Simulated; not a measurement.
# Geometry relaxation, with input and output: AlFe3H4O8 (part 1 of 2)

System: AlFe3H4O8 (Cm, 16 atoms in the cell).
Method: DFT PBE+U, scalar-relativistic, plane waves, PAW, Ueff = 5.3 eV on Fe d, spin-polarised.

The structure was built on a prototype by a generator; it need not be a known phase.

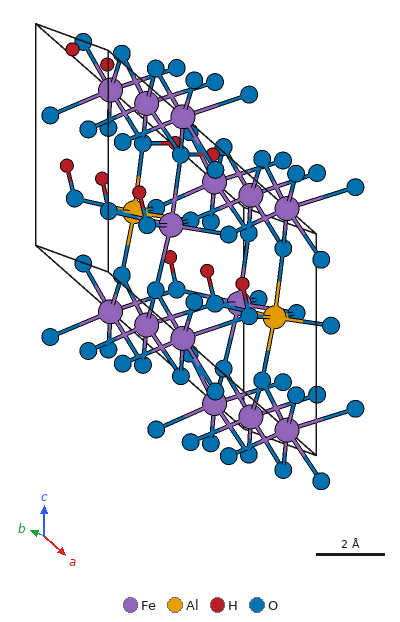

*The input geometry (ball-and-stick view of the cell 2 times as large as that of the calculation, set on its symmetry axes, seen slightly off an axis; bonded neighbours outside the cell are drawn too). An atom can appear more than once, as a periodic image.*

**Summary**

- outcome: converged
- space group (tolerance 0.01 Å): Cm (8)
- electrons treated: 103
- free energy: −18578.2596 eV
- Fermi energy: 8.846 eV
- gap on the k-point mesh: 1.90 eV
- net moment of the cell: 15.00 μB
- integrated absolute moment: 15.01 μB
- pressure: 0.00 GPa
- final volume: 133.61 Å³
- largest force (length of the vector) at the end: 0.005 eV/Å
- final cell: a = 5.358 Å, b = 5.358 Å, c = 5.839 Å, α = 107.15°, β = 106.88°, γ = 111.24°
- hardware: 8 threads of Intel Xeon @ 2.50GHz (Skylake/Cascade Lake), 192 GiB of memory available, shared host
- wall time: 2.1 min (CPU time 15 min)
- peak memory: 1.7 GiB

**Notes**

The electronic state found may not be the lowest one. Warnings of the run: another magnetic order may lie lower.

**The input**
```yaml
crystal:
  lattice:
    - [-3.0244687845, 4.4203810316, 0.0071249472]
    - [-3.0244687845, -4.4203810316, -0.0071249472]
    - [3.0244687845, 0.0079485674, 4.9912392088]
  atoms:
    - { symbol: Fe, position: [0.8599751299, 0.1391472758, -0.00186901], spin: 4.38 }
    - { symbol: Fe, position: [0.3589837142, 0.63815586, -0.00186901], spin: 4.38 }
    - { symbol: Fe, position: [0.6396279519, 0.3645820534, 0.5042100053], spin: 4.38 }
    - { symbol: Al, position: [0.1366374946, 0.8629556403, 0.4995931349] }
    - { symbol: H, position: [0.1411298558, 0.3282486646, 0.4820206181] }
    - { symbol: H, position: [0.6537719535, 0.8408907623, 0.4820206181] }
    - { symbol: H, position: [0.8402128284, 0.6488145075, 0.9890273359] }
    - { symbol: H, position: [0.3329832119, 0.1414628948, 0.9744461068] }
    - { symbol: O, position: [0.0872037735, 0.584333192, 0.6465495121], spin: 0.23 }
    - { symbol: O, position: [0.5622163201, 0.0593457386, 0.6465495121], spin: 0.23 }
    - { symbol: O, position: [0.5656305065, 0.0835357705, 0.149166277], spin: 0.31 }
    - { symbol: O, position: [0.0768242706, 0.5885760947, 0.1654003653], spin: 0.22 }
    - { symbol: O, position: [0.6971326991, 0.6960909706, 0.3639626776] }
    - { symbol: O, position: [0.167871707, 0.1668299785, 0.3639626776] }
    - { symbol: O, position: [0.1782388041, 0.1670909705, 0.8453297746] }
    - { symbol: O, position: [0.6863597788, 0.6747396261, 0.8610994048], spin: 0.11 }
basis:
  ecutwfc: 420
kpoints:
  mp_grid: { grid: [6, 6, 6] }
hamiltonian:
  xc: pbe
  hubbard: { sites: [{ species: Fe, l: d, u_eff: 5.3 }] }
scf:
  occupations: { method: gaussian, width: 0.02 }
output:
  forces: true
  stress: true
  eigenvalues: true
  populations: true
magnetization:
  spin_polarized: true
relax:
  adjacent_minimum: "off"
  f_tol: 0.005
  max_steps: 80
  cell: { stress_tol: 0.05 }
```

Command:
```bash
dft run input.yaml --threads 8 --pin off --max-ram 22528MiB --backend cpu --events-out ev --progress --plain --runs-dir out
```

**The program's output**
```
Warning: where an SCF of this run starts from atoms to list the orders of its open shells, Fe (sites 0, 1, 2, from 0) starts with 4.00 μB on its 3d shell, in the place of the 4.38 μB that the deck gives it: its open shells can hold no more by Hund's first rule. To start from spheres of the given moment, type scf.initial_density.shell_occupations: []
Fe: projections on atomic orbitals take those of the free atom [Ne] 3s2 3p6 3d6 4s2, of charge +0.00 (hamiltonian.pseudopotentials.projection_atoms); the dataset's partial waves leave at most 1.1e-6 of an orbital's norm unspanned inside its sphere
Al: projections on atomic orbitals take those of the free atom [Ne] 3s2 3p1, of charge +0.00 (hamiltonian.pseudopotentials.projection_atoms); the dataset's partial waves leave at most 3.3e-8 of an orbital's norm unspanned inside its sphere
H: projections on atomic orbitals take those of the free atom 1s1, of charge +0.00 (hamiltonian.pseudopotentials.projection_atoms); the dataset's partial waves leave at most 1.2e-11 of an orbital's norm unspanned inside its sphere
O: projections on atomic orbitals take those of the free atom [He] 2s2 2p4, of charge +0.00 (hamiltonian.pseudopotentials.projection_atoms); the dataset's partial waves leave at most 1.9e-8 of an orbital's norm unspanned inside its sphere
Engine: dft, x86_64-unknown-linux-gnu
Pseudopotentials: kind: paw
Pseudopotential: Fe, paw, valence charge 16, recommended cutoff 420 eV (normal), Fe.paw
Pseudopotential: Al, paw, valence charge 3, recommended cutoff 420 eV (normal), Al.paw
Pseudopotential: H, paw, valence charge 1, recommended cutoff 420 eV (normal), H.paw
Pseudopotential: O, paw, valence charge 6, recommended cutoff 420 eV (normal), O.paw
Functional definition: PBE
  parameter kappa = 0.804
  parameter beta = 0.06672455060314922
  exchange = pbe_x(kappa = kappa, mu = beta*pi^2/3)
  correlation = pbe_c(beta = beta)
Crystal: 16 atoms, lattice volume = 133.458 Å³
Basis set: ecut = 420 eV, 2587 PW (Γ), exchange–correlation on 72×72×80 points (8 copies of the dense FFT grid, shifted against one another)
Bands: 75, of which v1, the nominal top of the filled ones, is band 52 counted from 1 (51 counted from 0)
Symmetry: 2 space group operations
Space group: Cm (ITA 8), of the structure as read, at distance tolerance 5.1e-5 Å
Magnetic group: BNS 8.32 (UNI 39), of the structure as read, at distance tolerance 5.1e-5 Å
k-points: 68 of 216 (time reversal used)
Non-local potential: Fe, projectors of the file, l = 0: 3, l = 1: 2, l = 2: 3, l = 3: 1
Non-local potential: Al, projectors of the file, l = 0: 2, l = 1: 2, l = 2: 1
Non-local potential: H, projectors of the file, l = 0: 2, l = 1: 1
Non-local potential: O, projectors of the file, l = 0: 2, l = 1: 2, l = 2: 1
PAW form: soft (Blöchl's): semilocal exchange-correlation on the pseudo side does not see the compensation charge
PAW one-centre angular grid: Fe, 590 points (default); XC on 64 Gauss nodes
PAW one-centre angular grid: Al, 110 points (default); XC on 64 Gauss nodes
PAW one-centre angular grid: H, 110 points (default); XC on 64 Gauss nodes
PAW one-centre angular grid: O, 110 points (default); XC on 64 Gauss nodes
Initial density: superposition of atomic densities (chi_scale 0.1, normalization cell, long waves kept (reshape's long-wave potential 0.13 eV rms))
Starting moments: Σ|m| = 14.24 μB on 8 of 16 sites
Initial wavefunctions: pseudopotential atomic-orbital guess
Functional: x = pbe(κ = 0.804, μ = 0.2195149727645171), c = pbe(β = 0.06672455060314922)
SCF iter   1: F=—  HF=-18582.681098 eV  |F-HF|=—  |Δ(HF+E_count)|=         —  Δρ=1.81e-1 (↑8.76e-2 ↓1.81e-1)  dr2=9.47e1  dr2_m=3.40e0  M=10.149 μB ∫|m|=10.206 μB  β_m=0.30  ethr=3.10e-3  ⟨swp⟩=6.0  Hψ=39395  notcnv=0  defer=41
preconditioner: auto → Kerker (q_TF=auto, 2.613 Å⁻¹)  [metal: Δε(μ)=0.001 eV  Ē_g=15.122 eV  σ=0.020 eV  W_gap=0.03  n_scr=44 (ndim 8)  ℏωp=28.6 eV  f_vac=0.000  D(μ)=16.36/eV (n_scr^D=228)]
spin=Collinear: Kerker preconditioning applied to the charge; magnetization (m = ρ↑ − ρ↓) channel mixes plain (no charge-response kernel on spin).
SCF iter   2: F=—  HF=-18579.073791 eV  |F-HF|=—  |Δ(HF+E_count)|=    3.61e0  Δρ=1.17e-1 (↑6.41e-2 ↓1.17e-1)  dr2=1.58e1  dr2_m=6.58e0  M=15.000 μB ∫|m|=15.001 μB  β_m=0.30  ethr=3.10e-3  ⟨swp⟩=3.3  Hψ=22282  notcnv=0  defer=1862
preconditioner: auto → Resta (q_TF=auto, 2.613 Å⁻¹)  ε∞=4.4  [insulator: Δε(μ)=1.634 eV  Ē_g=15.397 eV  σ=0.020 eV  W_gap=1.00  n_scr=44 (ndim 8)  ℏωp=28.6 eV  f_vac=0.000  D(μ)=0.00/eV (n_scr^D=0)  ε∞_Penn≈4.4]
spin=Collinear: Resta preconditioning applied to the charge; magnetization (m = ρ↑ − ρ↓) channel mixes plain (no charge-response kernel on spin).
SCF iter   3: F=—  HF=-18577.572680 eV  |F-HF|=—  |Δ(HF+E_count)|=    1.50e0  Δρ=7.16e-2 (↑4.55e-2 ↓7.16e-2)  dr2=4.74e0  dr2_m=3.15e0  M=15.000 μB ∫|m|=15.001 μB  β_m=0.30  ethr=3.10e-3  ⟨swp⟩=3.2  Hψ=19047  notcnv=0  defer=1688
SCF iter   4: F=—  HF=-18577.743292 eV  |F-HF|=—  |Δ(HF+E_count)|=   1.71e-1  Δρ=3.88e-2 (↑3.88e-2 ↓3.07e-2)  dr2=8.50e-1  dr2_m=1.16e0  M=15.000 μB ∫|m|=15.001 μB  β_m=1.00  ethr=3.10e-3  ⟨swp⟩=2.6  Hψ=18546  notcnv=0  defer=1688
SCF iter   5: F=—  HF=-18577.945318 eV  |F-HF|=—  |Δ(HF+E_count)|=   2.02e-1  Δρ=1.99e-2 (↑3.62e-3 ↓1.99e-2)  dr2=5.16e-1  dr2_m=1.14e-1  M=15.000 μB ∫|m|=15.007 μB  β_m=0.30  ethr=8.25e-4  ⟨swp⟩=2.6  Hψ=18858  notcnv=0  defer=1681
SCF iter   6: F=—  HF=-18578.078663 eV  |F-HF|=—  |Δ(HF+E_count)|=   1.33e-1  Δρ=1.23e-2 (↑2.02e-3 ↓1.23e-2)  dr2=1.72e-1  dr2_m=5.57e-2  M=15.000 μB ∫|m|=15.006 μB  β_m=0.30  ethr=5.01e-4  ⟨swp⟩=2.1  Hψ=12382  notcnv=0  defer=1681
Mixer restart at iter 6: flushing history
spin-set hold released at iteration 6 (site moments contracting): the magnetisation degrees of freedom join the quasi-Newton model from the next iteration; the mixer history was flushed
SCF iter   7: F=—  HF=-18578.148251 eV  |F-HF|=—  |Δ(HF+E_count)|=         —  Δρ=5.64e-3 (↑3.12e-3 ↓5.64e-3)  dr2=1.98e-2  dr2_m=2.09e-2  M=15.000 μB ∫|m|=15.006 μB  β_m=0.30  ethr=1.67e-4  ⟨swp⟩=2.0  Hψ=13480  notcnv=0  defer=1686
Mixer restart at iter 7: flushing history
SCF iter   8: F=—  HF=-18578.197129 eV  |F-HF|=—  |Δ(HF+E_count)|=   4.89e-2  Δρ=3.85e-3 (↑2.65e-3 ↓3.85e-3)  dr2=8.42e-3  dr2_m=1.10e-2  M=15.000 μB ∫|m|=15.006 μB  β_m=0.65  ethr=1.93e-5  ⟨swp⟩=2.0  Hψ=12822  notcnv=0  defer=1686
SCF iter   9: F=—  HF=-18578.259055 eV  |F-HF|=—  |Δ(HF+E_count)|=   6.19e-2  Δρ=1.23e-3 (↑5.72e-4 ↓1.23e-3)  dr2=3.40e-3  dr2_m=2.54e-4  M=15.000 μB ∫|m|=15.006 μB  β_m=0.60  ethr=8.17e-6  ⟨swp⟩=2.5  Hψ=17921  notcnv=0  defer=1686
SCF iter  10: F=—  HF=-18578.259060 eV  |F-HF|=—  |Δ(HF+E_count)|=   4.83e-6  Δρ=9.29e-4 (↑3.12e-4 ↓9.29e-4)  dr2=1.16e-3  dr2_m=1.99e-4  M=15.000 μB ∫|m|=15.006 μB  β_m=0.78  ethr=3.30e-6  ⟨swp⟩=2.1  Hψ=17008  notcnv=0  defer=1686
SCF iter  11: F=—  HF=-18578.259438 eV  |F-HF|=—  |Δ(HF+E_count)|=   3.77e-4  Δρ=3.95e-4 (↑2.47e-4 ↓3.95e-4)  dr2=2.71e-4  dr2_m=3.37e-5  M=15.000 μB ∫|m|=15.006 μB  β_m=0.86  ethr=1.13e-6  ⟨swp⟩=2.1  Hψ=11417  notcnv=0  defer=1686
SCF iter  12: F=—  HF=-18578.259493 eV  |F-HF|=—  |Δ(HF+E_count)|=   5.55e-5  Δρ=1.19e-4 (↑9.87e-5 ↓1.19e-4)  dr2=3.32e-5  dr2_m=2.04e-6  M=15.000 μB ∫|m|=15.006 μB  β_m=0.75  ethr=2.63e-7  ⟨swp⟩=2.0  Hψ=16334  notcnv=0  defer=1686
SCF iter  13: F=—  HF=-18578.259493 eV  |F-HF|=—  |Δ(HF+E_count)|=   1.17e-7  Δρ=2.93e-5 (↑1.96e-5 ↓2.93e-5)  dr2=1.98e-6  dr2_m=2.10e-7  M=15.000 μB ∫|m|=15.006 μB  β_m=0.82  ethr=3.23e-8  ⟨swp⟩=2.2  Hψ=13828  notcnv=0  defer=1686
SCF iter  14: F=—  HF=-18578.259494 eV  |F-HF|=—  |Δ(HF+E_count)|=   6.43e-7  Δρ=2.01e-5 (↑1.42e-5 ↓2.01e-5)  dr2=1.17e-6  dr2_m=5.22e-8  M=15.000 μB ∫|m|=15.006 μB  β_m=0.74  ethr=1.93e-9  ⟨swp⟩=2.9  Hψ=14615  notcnv=0  defer=1686
iter 15 did not close the SCF: its close was put off until two iterations running show no level that it waits for move by more than its bar (scf_convergence_deferred on its scf_iter line)
SCF iter  15: F=-18578.259494 eV  HF=-18578.259494 eV  |F-HF|=3.86e-10  |Δ(HF+E_count)|=   5.48e-8  Δρ=4.31e-6 (↑3.08e-6 ↓4.31e-6)  dr2=6.35e-8  dr2_m=2.12e-9  M=15.000 μB ∫|m|=15.006 μB  β_m=0.77  ethr=9.71e-11  ⟨swp⟩=10.5  Hψ=52977  notcnv=0
iter 16 did not close the SCF: its close was put off until two iterations running show no level that it waits for move by more than its bar (scf_convergence_deferred on its scf_iter line)
SCF iter  16: F=-18578.259494 eV  HF=-18578.259494 eV  |F-HF|=1.22e-8  |Δ(HF+E_count)|=   2.87e-8  Δρ=2.79e-6 (↑2.08e-6 ↓2.79e-6)  dr2=2.54e-8  dr2_m=7.47e-10  M=15.000 μB ∫|m|=15.006 μB  β_m=0.71  ethr=6.16e-11  ⟨swp⟩=3.0  Hψ=33336  notcnv=0
SCF iter  17: F=-18578.259494 eV  HF=-18578.259494 eV  |F-HF|=5.60e-10  |Δ(HF+E_count)|=   3.49e-9  Δρ=7.00e-7 (↑5.61e-7 ↓7.00e-7)  dr2=1.58e-9  dr2_m=1.17e-10  M=15.000 μB ∫|m|=15.006 μB  ethr=2.47e-11  ⟨swp⟩=2.0  Hψ=29898  notcnv=0
SCF 1 converged in 17 iterations: F = -18578.259494 eV  dr2 = 1.58e-9
  greatest PAW one-centre occupation: 1.002 electrons in one spin orbital (limit 2), on the Fe atom at site 1 (counted from 0), in its partial waves of l = 1
relax step   1: F+E_penalty+E_count = -18578.25949376 eV  Δ(F+E_penalty+E_count) = +0.000e0 eV  max|allowed force component| = 1.197e-2 eV/Å  Δτ_max = 0.0000 Å  P = +0.190 GPa  Ω = 133.458 Å³  (17 SCF iters, dr2 threshold 1.00e-7 eV, accepted)
Crystal: 16 atoms, lattice volume = 133.553 Å³
Initial density: handed on by an earlier stage of this run
Starting moments: Σ|m| = 14.24 μB on 8 of 16 sites; this step starts from the density that it was given
Initial wavefunctions: those handed on with the density
iter 1 solved again at ethr=1.51e-8 eV; its pass at ethr=3.10e-3 eV (dr2=1.55e-5 eV) is discarded
SCF iter   1: F=—  HF=-18578.259106 eV  |F-HF|=—  |Δ(HF+E_count)|=         —  Δρ=7.69e-5 (↑7.69e-5 ↓6.31e-5)  dr2=1.36e-5  dr2_m=9.97e-7  M=15.000 μB ∫|m|=15.006 μB  β_m=0.30  ethr=1.51e-8  ⟨swp⟩=2.0  Hψ=39031  notcnv=0
preconditioner: auto → Resta (q_TF=auto, 2.613 Å⁻¹)  ε∞=4.5  [insulator: Δε(μ)=1.903 eV  Ē_g=15.283 eV  σ=0.020 eV  W_gap=1.00  n_scr=44 (ndim 8)  ℏωp=28.6 eV  f_vac=0.015  D(μ)=0.00/eV (n_scr^D=0)  ε∞_Penn≈4.5]
spin=Collinear: Resta preconditioning applied to the charge; magnetization (m = ρ↑ − ρ↓) channel mixes plain (no charge-response kernel on spin).
SCF iter   2: F=—  HF=-18578.259104 eV  |F-HF|=—  |Δ(HF+E_count)|=   1.61e-6  Δρ=4.81e-5 (↑4.81e-5 ↓4.15e-5)  dr2=5.15e-6  dr2_m=4.62e-7  M=15.000 μB ∫|m|=15.006 μB  β_m=0.51  ethr=1.32e-8  ⟨swp⟩=1.0  Hψ=10205  notcnv=0
SCF iter   3: F=—  HF=-18578.259104 eV  |F-HF|=—  |Δ(HF+E_count)|=   9.67e-8  Δρ=1.61e-5 (↑1.44e-5 ↓1.61e-5)  dr2=6.99e-7  dr2_m=5.15e-8  M=15.000 μB ∫|m|=15.006 μB  β_m=0.59  ethr=5.00e-9  ⟨swp⟩=2.2  Hψ=14865  notcnv=0
SCF iter   4: F=—  HF=-18578.259104 eV  |F-HF|=—  |Δ(HF+E_count)|=   1.24e-7  Δρ=5.76e-6 (↑4.43e-6 ↓5.76e-6)  dr2=1.20e-7  dr2_m=2.61e-9  M=15.000 μB ∫|m|=15.006 μB  β_m=0.58  ethr=6.79e-10  ⟨swp⟩=2.1  Hψ=14496  notcnv=0
SCF iter   5: F=-18578.259104 eV  HF=-18578.259104 eV  |F-HF|=3.95e-9  |Δ(HF+E_count)|=   1.81e-8  Δρ=3.44e-6 (↑2.15e-6 ↓3.44e-6)  dr2=2.71e-8  dr2_m=2.00e-9  M=15.000 μB ∫|m|=15.006 μB  ethr=1.05e-10  ⟨swp⟩=4.2  Hψ=28358  notcnv=0
SCF 2 converged in 5 iterations: F = -18578.259104 eV  dr2 = 2.71e-8
relax step   2: F+E_penalty+E_count = -18578.25910439 eV  Δ(F+E_penalty+E_count) = +3.894e-4 eV  max|allowed force component| = 8.439e-3 eV/Å  Δτ_max = 0.0010 Å  P = +0.068 GPa  Ω = 133.553 Å³  energy of the carried Pulay correction = -4.889e-4 eV  (5 SCF iters, dr2 threshold 1.08e-7 eV, accepted)
Crystal: 16 atoms, lattice volume = 133.615 Å³
Basis set: ecut = 420 eV, 2589 PW (Γ), exchange–correlation on 72×72×80 points (8 copies of the dense FFT grid, shifted against one another)
iter 1 solved again at ethr=7.72e-9 eV; its pass at ethr=3.10e-3 eV (dr2=7.95e-6 eV) is discarded
SCF iter   1: F=—  HF=-18578.258807 eV  |F-HF|=—  |Δ(HF+E_count)|=         —  Δρ=4.96e-5 (↑4.96e-5 ↓4.57e-5)  dr2=7.40e-6  dr2_m=6.27e-7  M=15.000 μB ∫|m|=15.006 μB  β_m=0.30  ethr=7.72e-9  ⟨swp⟩=2.0  Hψ=39028  notcnv=0
preconditioner: auto → Resta (q_TF=auto, 2.612 Å⁻¹)  ε∞=4.5  [insulator: Δε(μ)=1.904 eV  Ē_g=15.279 eV  σ=0.020 eV  W_gap=1.00  n_scr=44 (ndim 8)  ℏωp=28.6 eV  f_vac=0.015  D(μ)=0.00/eV (n_scr^D=0)  ε∞_Penn≈4.5]
spin=Collinear: Resta preconditioning applied to the charge; magnetization (m = ρ↑ − ρ↓) channel mixes plain (no charge-response kernel on spin).
SCF iter   2: F=—  HF=-18578.258807 eV  |F-HF|=—  |Δ(HF+E_count)|=   8.41e-7  Δρ=3.18e-5 (↑3.18e-5 ↓2.93e-5)  dr2=2.92e-6  dr2_m=2.83e-7  M=15.000 μB ∫|m|=15.006 μB  β_m=0.52  ethr=7.19e-9  ⟨swp⟩=1.0  Hψ=10200  notcnv=0
SCF iter   3: F=—  HF=-18578.258807 eV  |F-HF|=—  |Δ(HF+E_count)|=   1.34e-7  Δρ=1.34e-5 (↑1.04e-5 ↓1.34e-5)  dr2=5.17e-7  dr2_m=3.47e-8  M=15.000 μB ∫|m|=15.006 μB  β_m=0.54  ethr=2.84e-9  ⟨swp⟩=2.4  Hψ=15466  notcnv=0
SCF iter   4: F=—  HF=-18578.258807 eV  |F-HF|=—  |Δ(HF+E_count)|=   2.78e-8  Δρ=4.41e-6 (↑2.96e-6 ↓4.41e-6)  dr2=6.40e-8  dr2_m=2.44e-9  M=15.000 μB ∫|m|=15.006 μB  β_m=0.57  ethr=5.02e-10  ⟨swp⟩=2.1  Hψ=14014  notcnv=0
SCF iter   5: F=-18578.258807 eV  HF=-18578.258807 eV  |F-HF|=5.57e-9  |Δ(HF+E_count)|=   1.80e-8  Δρ=1.90e-6 (↑1.60e-6 ↓1.90e-6)  dr2=1.08e-8  dr2_m=5.84e-10  M=15.000 μB ∫|m|=15.006 μB  ethr=1.89e-11  ⟨swp⟩=4.3  Hψ=27462  notcnv=0
SCF 3 converged in 5 iterations: F = -18578.258807 eV  dr2 = 1.08e-8
relax step   3: F+E_penalty+E_count = -18578.25880656 eV  Δ(F+E_penalty+E_count) = +2.978e-4 eV  max|allowed force component| = 4.181e-3 eV/Å  Δτ_max = 0.0007 Å  P = -0.010 GPa  Ω = 133.615 Å³  energy of the carried Pulay correction = -8.121e-4 eV  (5 SCF iters, dr2 threshold 1.95e-8 eV, accepted)
Initial wavefunctions: pseudopotential atomic-orbital guess (no wavefunctions were taken with the density)
iter 1 solved again at ethr=9.79e-8 eV; its pass at ethr=3.10e-3 eV (dr2=1.01e-4 eV) is discarded
SCF iter   1: F=—  HF=-18578.259403 eV  |F-HF|=—  |Δ(HF+E_count)|=         —  Δρ=6.92e-5 (↑6.92e-5 ↓3.47e-5)  dr2=3.26e-7  dr2_m=3.88e-7  M=15.000 μB ∫|m|=15.006 μB  β_m=0.30  ethr=9.79e-8  ⟨swp⟩=3.2  Hψ=68484  notcnv=0
spin=Collinear: Resta preconditioning applied to the charge; magnetization (m = ρ↑ − ρ↓) channel mixes plain (no charge-response kernel on spin).
SCF iter   2: F=—  HF=-18578.259504 eV  |F-HF|=—  |Δ(HF+E_count)|=   1.01e-4  Δρ=4.86e-5 (↑4.86e-5 ↓2.45e-5)  dr2=1.62e-7  dr2_m=1.90e-7  M=15.000 μB ∫|m|=15.006 μB  β_m=0.64  ethr=3.16e-10  ⟨swp⟩=2.2  Hψ=13557  notcnv=0
SCF iter   3: F=—  HF=-18578.259597 eV  |F-HF|=—  |Δ(HF+E_count)|=   9.29e-5  Δρ=3.37e-6 (↑2.48e-6 ↓3.37e-6)  dr2=2.64e-8  dr2_m=1.14e-9  M=15.000 μB ∫|m|=15.006 μB  β_m=0.52  ethr=1.57e-10  ⟨swp⟩=2.0  Hψ=14495  notcnv=0
SCF iter   4: F=—  HF=-18578.259597 eV  |F-HF|=—  |Δ(HF+E_count)|=   8.53e-8  Δρ=5.51e-7 (↑5.51e-7 ↓4.58e-7)  dr2=7.92e-10  dr2_m=2.67e-11  M=15.000 μB ∫|m|=15.006 μB  β_m=0.54  ethr=2.56e-11  ⟨swp⟩=2.1  Hψ=14847  notcnv=0
SCF iter   5: F=—  HF=-18578.259597 eV  |F-HF|=—  |Δ(HF+E_count)|=   2.66e-9  Δρ=2.86e-7 (↑2.60e-7 ↓2.86e-7)  dr2=3.26e-10  dr2_m=1.47e-11  M=15.000 μB ∫|m|=15.006 μB  β_m=0.75  ethr=1.00e-12  ⟨swp⟩=4.2  Hψ=27719  notcnv=0
SCF iter   6: F=-18578.259597 eV  HF=-18578.259597 eV  |F-HF|=1.09e-11  |Δ(HF+E_count)|=  3.97e-10  Δρ=1.56e-7 (↑1.36e-7 ↓1.56e-7)  dr2=1.11e-10  dr2_m=1.13e-12  M=15.000 μB ∫|m|=15.006 μB  ethr=1.00e-12  ⟨swp⟩=4.0  Hψ=24910  notcnv=0
SCF 4 converged in 6 iterations: F = -18578.259597 eV  dr2 = 1.11e-10
relax step   4: F+E_penalty+E_count = -18578.25959701 eV  Δ(F+E_penalty+E_count) = -7.905e-4 eV  max|allowed force component| = 4.184e-3 eV/Å  Δτ_max = 0.0000 Å  P = +0.000 GPa  Ω = 133.615 Å³  stress off target by 7.19e-3 GPa  SCF on the basis re-selected at this cell (its energy is not comparable with the rows above)  (6 SCF iters)
```

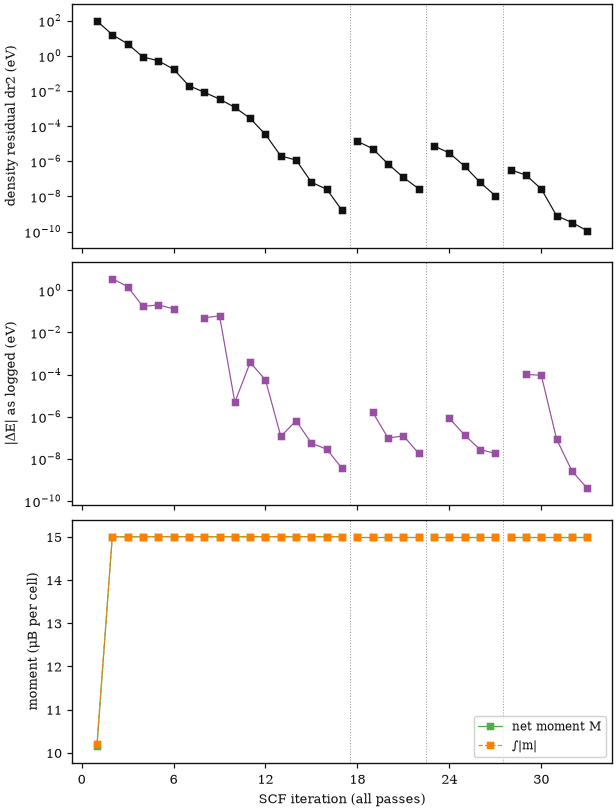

*Convergence of the self-consistent field: density residual dr2, size of the energy change and magnetic moment against the SCF iteration. The dotted lines part the SCF passes of the relaxation: geometry steps, rejected trials and re-solves on a re-selected basis.*

The passes take 17, 5, 5 and 6 iterations. The net moment goes from 10.1 to 15.0 μB per cell.
